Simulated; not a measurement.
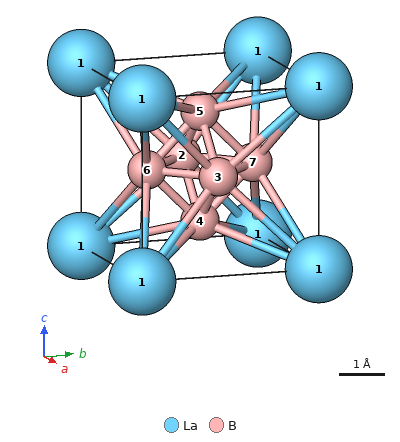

*The structure (ball-and-stick view of the cell of the calculation, seen slightly off an axis; atoms are numbered from 1 in the order of the input). An atom can appear more than once, as a periodic image.*

# Run report: LaB6, single-point calculation

- system: LaB6 (Pm-3m, 7 atoms in the cell)
- method: DFT, PBE, paw_fr, spin-orbit coupling

The structure was built on a prototype by a generator; it need not be a known phase. Figures and captions count atoms from 1; the log counts them from 0 in places.

## The input
```yaml
crystal:
  lattice:
    - [4.1547904342, 0.0, 0.0]
    - [0.0, 4.1547904342, 0.0]
    - [0.0, 0.0, 4.1547904342]
  atoms:
    - { symbol: La, position: [0.0, 0.0, 0.0] }
    - { symbol: B, position: [0.1998244624, 0.5, 0.5] }
    - { symbol: B, position: [0.8001755376, 0.5, 0.5] }
    - { symbol: B, position: [0.5, 0.5, 0.1998244624] }
    - { symbol: B, position: [0.5, 0.5, 0.8001755376] }
    - { symbol: B, position: [0.5, 0.1998244624, 0.5] }
    - { symbol: B, position: [0.5, 0.8001755376, 0.5] }
basis:
  ecutwfc: "400 eV"
kpoints:
  mp_grid: { grid: [8, 8, 8] }
hamiltonian:
  xc: pbe
  pseudopotentials: { kind: paw_fr }
scf:
  occupations: { method: gaussian, width: 0.05 }
output:
  forces: true
  eigenvalues: true
  stress: true
magnetization:
  noncollinear: true
  spin_orbit: true
```

Machine: 8 threads of Intel Xeon (Granite Rapids), 32 GiB of memory available, shared host.

Launched with:
```bash
dft run input.yaml --threads 8 --pin off --max-ram 14336MiB --backend cpu --events-out ev --progress --plain --runs-dir out
```

## The program's output
```
Warning: basis.ecutwfc = 400 eV is below the records' recommended 420 eV, and the density's cutoff is lower with it unless basis.ecutrho_ratio is high enough to keep the records' density cutoff: compare with a run at a higher cutoff
Engine: dft, x86_64-unknown-linux-gnu
Pseudopotentials: kind: paw_fr
Pseudopotential: La, paw_fr, valence charge 11, recommended cutoff 420 eV (normal), La.paw#standard-fr
Pseudopotential: B, paw_fr, valence charge 3, recommended cutoff 420 eV (normal), B.paw#standard-fr
Functional definition: PBE
  parameter kappa = 0.804
  parameter beta = 0.06672455060314922
  exchange = pbe_x(kappa = kappa, mu = beta*pi^2/3)
  correlation = pbe_c(beta = beta)
non-collinear run that drives no moment, with spin-orbit: no starting moment large enough to seed its density (crystal.atoms[].spin), no starting occupations that ask for one, no magnetisation constraint and no magnetic field, so the semilocal B_xc is pinned to zero
Crystal: 7 atoms, lattice volume = 71.721 Å³
Basis set: ecut = 400 eV, 1309 PW (Γ), exchange–correlation on 60×60×60 points (8 copies of the dense FFT grid, shifted against one another)
Bands: 44, of which v1, the nominal top of the filled ones, is band 29 counted from 1 (28 counted from 0)
Symmetry: 48 space group operations + 48 with time reversal
Magnetic group: BNS 221.93 (UNI 1595), of the structure as read, at distance tolerance 4.2e-5 Å
k-points: 35 of 512
Projection manifold: j_resolved (fully-relativistic pseudo-atomic orbitals)
Non-local potential: La, projectors of the file, l = 0: 3, l = 1: 4, l = 2: 4, l = 3: 6
Non-local potential: B, projectors of the file, l = 0: 2, l = 1: 4, l = 2: 2
PAW form: soft (Blöchl's): semilocal exchange-correlation on the pseudo side does not see the compensation charge
PAW one-centre angular grid: La, 590 points (default); XC on 64 Gauss nodes
PAW one-centre angular grid: B, 110 points (default); XC on 64 Gauss nodes
Initial density: superposition of atomic densities (chi_scale 0.1, normalization cell, long waves kept (reshape's long-wave potential 0.00 eV rms))
Initial wavefunctions: pseudopotential atomic-orbital guess
Functional: x = pbe(κ = 0.804, μ = 0.2195149727645171), c = pbe(β = 0.06672455060314922)
SCF iter   1: F=—  HF=-7197.319503 eV  |F-HF|=—  |Δ(HF+E_count)|=         —  Δρ=7.21e-2  dr2=7.32e0  dr2_m=0.00e0 (ungated)  ethr=3.10e-3  |M|=0.00e0 ∫|m|=0.00e0 μB  |m|>n=0.0e0 m-floor=0.0e0 τ_xc=0.0e0  β_m=0.30  ⟨swp⟩=5.1  Hψ=4485  notcnv=0  defer=18
preconditioner: auto → Resta (q_TF=auto, 2.346 Å⁻¹)  ε∞=4.6  [insulator: Δε(μ)=0.067 eV  Ē_g=11.968 eV  σ=0.050 eV  W_gap=0.59  n_scr=18 (ndim 8)  ℏωp=22.8 eV  f_vac=0.000  D(μ)=1.34/eV (n_scr^D=6)  ε∞_Penn≈4.6]
spin=Noncollinear: Resta preconditioning applied to the charge; magnetization (m_x, m_y, m_z) channels mix plain (no charge-response kernel on spin).
SCF iter   2: F=—  HF=-7195.828935 eV  |F-HF|=—  |Δ(HF+E_count)|=    1.49e0  Δρ=4.83e-2  dr2=3.10e0  dr2_m=0.00e0 (ungated)  ethr=3.10e-3  |M|=0.00e0 ∫|m|=0.00e0 μB  |m|>n=0.0e0 m-floor=0.0e0 τ_xc=0.0e0  β_m=0.58  ⟨swp⟩=3.1  Hψ=1410  notcnv=0  defer=342
SCF iter   3: F=—  HF=-7194.827716 eV  |F-HF|=—  |Δ(HF+E_count)|=    1.00e0  Δρ=7.80e-3  dr2=5.78e-2  dr2_m=0.00e0 (ungated)  ethr=3.10e-3  |M|=0.00e0 ∫|m|=0.00e0 μB  |m|>n=0.0e0 m-floor=0.0e0 τ_xc=0.0e0  β_m=0.79  ⟨swp⟩=5.5  Hψ=1464  notcnv=0  defer=342
SCF iter   4: F=—  HF=-7194.828883 eV  |F-HF|=—  |Δ(HF+E_count)|=   1.17e-3  Δρ=6.27e-3  dr2=5.60e-2  dr2_m=0.00e0 (ungated)  ethr=1.99e-4  |M|=0.00e0 ∫|m|=0.00e0 μB  |m|>n=0.0e0 m-floor=0.0e0 τ_xc=0.0e0  β_m=0.62  ⟨swp⟩=4.2  Hψ=1689  notcnv=0  defer=336
SCF iter   5: F=—  HF=-7194.815200 eV  |F-HF|=—  |Δ(HF+E_count)|=   1.37e-2  Δρ=2.88e-3  dr2=1.15e-2  dr2_m=0.00e0 (ungated)  ethr=1.93e-4  |M|=0.00e0 ∫|m|=0.00e0 μB  |m|>n=0.0e0 m-floor=0.0e0 τ_xc=0.0e0  β_m=0.81  ⟨swp⟩=4.2  Hψ=1135  notcnv=0  defer=336
SCF iter   6: F=—  HF=-7194.812049 eV  |F-HF|=—  |Δ(HF+E_count)|=   3.15e-3  Δρ=3.51e-4  dr2=1.84e-4  dr2_m=0.00e0 (ungated)  ethr=3.98e-5  |M|=0.00e0 ∫|m|=0.00e0 μB  |m|>n=0.0e0 m-floor=0.0e0 τ_xc=0.0e0  β_m=0.90  ⟨swp⟩=3.9  Hψ=1258  notcnv=0  defer=338
SCF iter   7: F=—  HF=-7194.812018 eV  |F-HF|=—  |Δ(HF+E_count)|=   3.14e-5  Δρ=5.77e-5  dr2=4.88e-6  dr2_m=0.00e0 (ungated)  ethr=6.36e-7  |M|=0.00e0 ∫|m|=0.00e0 μB  |m|>n=0.0e0 m-floor=0.0e0 τ_xc=0.0e0  β_m=0.95  ⟨swp⟩=2.9  Hψ=1120  notcnv=0  defer=338
SCF iter   8: F=—  HF=-7194.812016 eV  |F-HF|=—  |Δ(HF+E_count)|=   1.78e-6  Δρ=6.09e-6  dr2=3.66e-8  dr2_m=0.00e0 (ungated)  ethr=3.45e-10  |M|=0.00e0 ∫|m|=0.00e0 μB  |m|>n=0.0e0 m-floor=0.0e0 τ_xc=0.0e0  β_m=0.98  ⟨swp⟩=12.5  Hψ=5534  notcnv=0
SCF iter   9: F=-7194.812016 eV  HF=-7194.812016 eV  |F-HF|=2.36e-11  |Δ(HF+E_count)|=   2.58e-9  Δρ=4.75e-7  dr2=1.64e-10  dr2_m=0.00e0 (ungated)  ethr=1.26e-10  |M|=0.00e0 ∫|m|=0.00e0 μB  |m|>n=0.0e0 m-floor=0.0e0 τ_xc=0.0e0  ⟨swp⟩=2.3  Hψ=2490  notcnv=0
SCF 1 converged in 9 iterations: F = -7194.812016 eV  dr2 = 1.64e-10
  greatest PAW one-centre occupation: 0.970 electrons in one spin orbital (limit 2), on the La atom at site 0 (counted from 0), in its partial waves of l = 0
SCF converged after 9 iterations
Magnetization: |M| = 0.0000 μB,  M = (+0.0000, +0.0000, +0.0000) μB
Absolute magnetization: 0.0000 μB (∫|m|)
  site 0: m = (+0.0000, +0.0000, +0.0000) μB, |m| = 0.0000 μB  (R = 1.26 Å)
  site 1: m = (+0.0000, +0.0000, +0.0000) μB, |m| = 0.0000 μB  (R = 0.68 Å)
  site 2: m = (+0.0000, +0.0000, +0.0000) μB, |m| = 0.0000 μB  (R = 0.68 Å)
  site 3: m = (+0.0000, +0.0000, +0.0000) μB, |m| = 0.0000 μB  (R = 0.68 Å)
  site 4: m = (+0.0000, +0.0000, +0.0000) μB, |m| = 0.0000 μB  (R = 0.68 Å)
  site 5: m = (+0.0000, +0.0000, +0.0000) μB, |m| = 0.0000 μB  (R = 0.68 Å)
  site 6: m = (+0.0000, +0.0000, +0.0000) μB, |m| = 0.0000 μB  (R = 0.68 Å)
Free energy (F): -7194.812016 eV
Harris-Foulkes:  -7194.812016 eV  (|F-HF|=2.36e-11)
Internal energy: -7194.811007 eV  (E = F + TS)
E sigma→0 (E₀):  -7194.811512 eV
Entropy (-TS):   -0.001009 eV (-0.144 meV/atom)
Fermi energy:    12.068322 eV
--- Per-component energies (eV) ---
  E_band       = 47.801662
  E_kinetic    = 492.549116
  E_local      = -387.567197  (includes V_loc(G=0)·N_el)
  E_nonlocal   = 165.742212
  E_hartree    = 119.573015
  E_xc         = -335.108897
  E_vxc        = -380.321327  (∫ρ·V_xc dr)
  E_paw        = -5894.753455  (= ΣΔE_a)
  E_vpaw       = -81.747014  (= ΣTr[D̂ρ^β])
  E_aug_tail   = -0.000027  (compensation charges beyond the density's cutoff)
  E_ewald      = -1355.245773
  E_smearing   = -0.001009  (= −TS)
  E_closure    = 0.000000  (closes the sum)
  Σ components = -7194.812016   (vs F -7194.812016, Δ=0.00e0)
--- Forces (eV/Å), atoms counted from 1 ---
  atom   1  La     0.00000000    -0.00000000    -0.00000000
  atom   2  B      0.00107544     0.00000000     0.00000000
  atom   3  B     -0.00107544    -0.00000000    -0.00000000
  atom   4  B      0.00000000     0.00000000     0.00107544
  atom   5  B      0.00000000     0.00000000    -0.00107544
  atom   6  B     -0.00000000     0.00107544     0.00000000
  atom   7  B      0.00000000    -0.00107544     0.00000000
  max |Σ_I F_I| component: 1.28e-17 eV/Å
--- Stress (GPa, compression-positive) ---
        0.001382       0.000000       0.000000
        0.000000       0.001382       0.000000
        0.000000       0.000000       0.001382
  P = ⅓ Tr σ = 0.0014 GPa (0.014 kbar)
--- Band table (eV; the first three rows and the last of 35) ---
  k-point 0: bands = ["-20.8967", "-20.8967", "-6.3210", "-6.3210", "-3.9393", "-3.9393", "-3.9393", "-3.9393", "-3.4025", "-3.4025", "4.2243", "4.2243", "4.4990", "4.4990", "4.6429", "4.6429", "4.6429", "4.6429", "5.1657", "5.1657", "5.1657", "5.1657", "10.2623", "10.2623", "10.2623", "10.2623", "10.2801", "10.2801", "12.3203", "12.3203", "12.3374", "12.3374", "12.3374", "12.3374", "13.6387", "13.6387", "13.6387", "13.6387", "13.9205", "13.9205", "14.0372", "14.0372", "14.0372", "14.0372"]
  k-point 1: bands = ["-20.8931", "-20.8931", "-6.3429", "-6.3429", "-4.1232", "-4.1232", "-3.9251", "-3.9251", "-3.1778", "-3.1778", "3.4040", "3.4040", "4.5325", "4.5325", "4.6284", "4.6284", "4.7365", "4.7365", "5.2272", "5.2272", "6.0824", "6.0824", "9.8403", "9.8403", "9.8595", "9.8595", "10.3172", "10.3172", "11.6563", "11.6563", "12.7910", "12.7910", "12.7930", "12.7930", "13.6667", "13.6667", "13.8823", "13.8823", "13.9655", "13.9655", "14.0907", "14.0907", "14.1401", "14.1401"]
  k-point 2: bands = ["-20.8844", "-20.8844", "-6.4007", "-6.4007", "-4.3669", "-4.3669", "-3.8903", "-3.8903", "-2.8139", "-2.8139", "2.4511", "2.4511", "4.5295", "4.5295", "4.5874", "4.5874", "4.9830", "4.9830", "5.3904", "5.3904", "7.3671", "7.3671", "9.2053", "9.2053", "9.2477", "9.2477", "10.4436", "10.4436", "10.6763", "10.6763", "13.3589", "13.3589", "13.3937", "13.3937", "13.6876", "13.6876", "13.9903", "13.9903", "14.0247", "14.0247", "14.2041", "14.2041", "14.2652", "14.2652"]
  k-point 34: bands = ["-20.8258", "-20.8258", "-6.5360", "-6.5360", "-4.2521", "-4.2521", "-4.2521", "-4.2521", "-2.5512", "-2.5512", "2.1040", "2.1040", "2.1040", "2.1040", "2.1076", "2.1076", "7.1892", "7.1892", "7.5419", "7.5419", "7.5419", "7.5419", "9.7314", "9.7314", "9.7314", "9.7314", "9.7343", "9.7343", "13.5250", "13.5250", "13.7169", "13.7169", "13.7169", "13.7169", "13.8598", "13.8598", "13.9660", "13.9660", "13.9660", "13.9660", "13.9762", "13.9762", "16.3878", "16.3878"]
```

## Key numbers

| quantity | value |
| --- | --- |
| outcome | converged |
| space group (tolerance 0.01 Å) | Pm-3m (221) |
| electrons treated | 29 |
| free energy | −7194.8120 eV |
| Fermi energy | 12.068 eV |
| gap on the k-point mesh | none (metallic) |
| net moment of the cell | 0.00 μB |
| integrated absolute moment | 0.00 μB |
| pressure | 0.00 GPa |
| largest force (length of the vector) | 0.001 eV/Å |
| wall time | 2.3 s (CPU time 15 s) |
| peak memory | 0.94 GiB |

Settings chosen away from the usual ones: hamiltonian.pseudopotentials set to {"kind": "paw_fr"}; magnetization set to {"noncollinear": true, "spin_orbit": true}; basis.ecutwfc set to 400 eV (from 420). These settings are looser than, or depart from, a standard set-up, so the numbers are not reference values for this system. Warnings of the run: the cutoff is below the recommended one.
